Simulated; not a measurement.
# CdI₂ on SnS₂: where the band edges lie

One sheet of CdI₂ on one of SnS₂, 3 cells of the first on 4 of the second, each strained by 1.01 %. The atoms are relaxed. Colours show on which sheet each state lies. Wave vectors are those of the upper sheet's zone, so the lower sheet's bands appear as copies of varying weight. Computed with PBE (a plane-wave cutoff of 420 eV and 6 × 6 × 1 k-points). Zero is the highest filled state on the path.

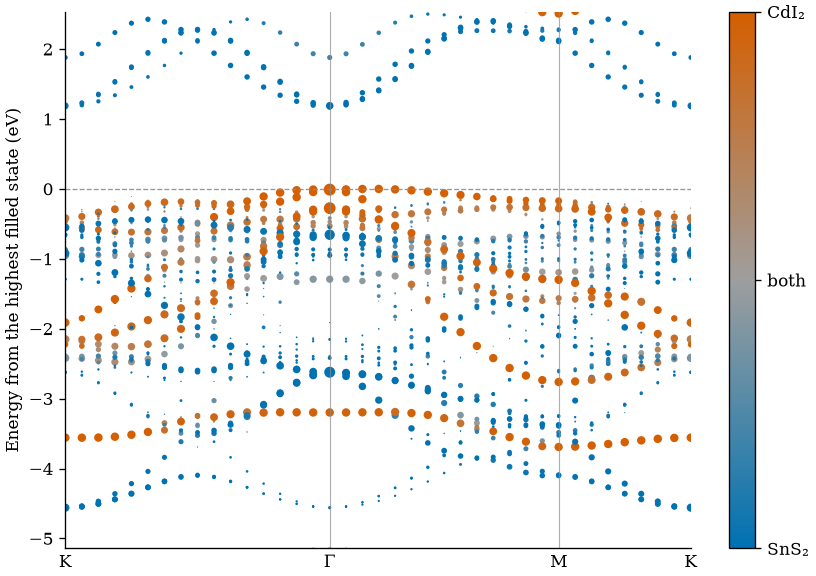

The highest filled state on the path lies mostly on CdI₂; the lowest empty one lies mostly on SnS₂. The gap between them is 1.17 eV, which PBE as a rule makes too small. Electrons would gather on SnS₂ and holes on CdI₂: a type-II line-up. The functional's gap error differs between the two materials, which can move close edges past each other. The run has no spin–orbit coupling, which matters for I and Sn.

Measured cost: 7.6 min on 4 threads of Arm Neoverse V1, shared host (SCF, states at listed k-points and DOS, PBE, Cd3Sn4S8I6, 21 atoms, k-mesh 6×6×1, cutoff 420 eV).
